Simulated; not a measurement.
# 2H-WSSe bilayer, AA: gap against applied field, fitted and tested on a withheld row

System: 2H-WSSe bilayer, AA, 2 Se, 2 W and 2 S in the cell. Cell as run: a = 3.219, b = 3.219, c = 28.097 Å, angles 90.0, 90.0, 120.0°, 6 atoms. From the study “2H-WSSe bilayer (AA) in a perpendicular field”.

Method: plane-wave DFT, PBE-D3(BJ), built-in PAW; response to a field along the normal, atoms held. The program's warnings: xc potential rough in thin density. Semilocal functionals give gaps that are too small, and excitons are not included. The field series itself is without spin-orbit coupling.

The smaller of the gaps on the path and on the k-mesh, counted as 0 under 0.03 eV.

The table, with one value held back:

| applied field (V/Å) | gap (eV) |
| --- | --- |
| -0.05 | 1.1605 |
| 0 | ? |
| 0.05 | 1.0259 |
| 0.1 | 0.9582 |
| 0.2 | 0.8226 |
| 0.3 | 0.6878 |

Fit the rows given and predict the gap at applied field = 0 V/Å.

**Law.** A field shifts band edges to first order where they sit on different layers and to second order through mixing, so the gap is fitted as a parabola in the field. In symbols, E_g = c0 + c1 F + c2 F², with gap in eV.

**Fit.** Least squares on 5 rows gives c0 = 1.09315, c1 = -1.34975 and c2 = -0.0063577.

| applied field (V/Å) | computed | fit | computed − fit |
| --- | --- | --- | --- |
| -0.05 | 1.1605 | 1.16062 | -0.00012 |
| 0.05 | 1.0259 | 1.02565 | 0.00025 |
| 0.1 | 0.9582 | 0.95811 | 0.00009 |
| 0.2 | 0.8226 | 0.82295 | -0.00035 |
| 0.3 | 0.6878 | 0.68765 | 0.00015 |

The linear term is -1.35 eV per V/Å and the quadratic one -0.00636 eV per (V/Å)².

**Prediction.** At applied field = 0 V/Å the law predicts 1.09315 eV. The computed value is 1.0934 eV, 0.00025 above the prediction (under 0.1 % of it). The row lies between fitted rows, so this is an interpolation. The miss is about equal to the rms residual of the fit, 0.00021.

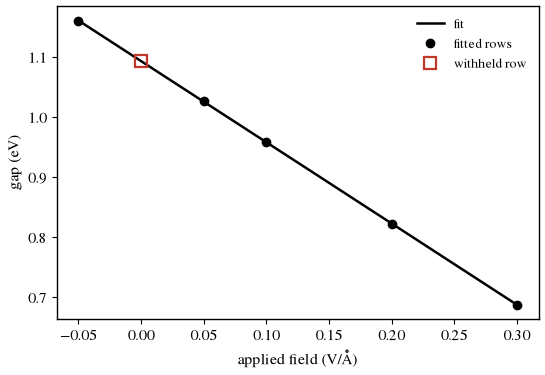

The rows, the fitted law and the withheld row.

Wall times in the study that this comes from, which may hold more runs than are used here (PBE-D3(BJ), WSeS, 6 atoms, k-mesh 18×18×1, cutoff 420 eV), all on 4 threads of Arm Neoverse N1, shared host:

| run | runs | wall time |
| --- | --- | --- |
| SCF, bands and DOS | 2 | 1.9 min each |
| SCF and bands | 4 | 78 to 90 s each |

[Hosts, paths, dates, database ids (printed as entryN), source tags and the programs' standing remarks are cut or masked in the printed files.]

[Maps of the electrostatic potential energy from the program leave out the sawtooth potential of an applied field or a dipole correction, so their vacuum need not be flat; planar profiles and work functions include it.]
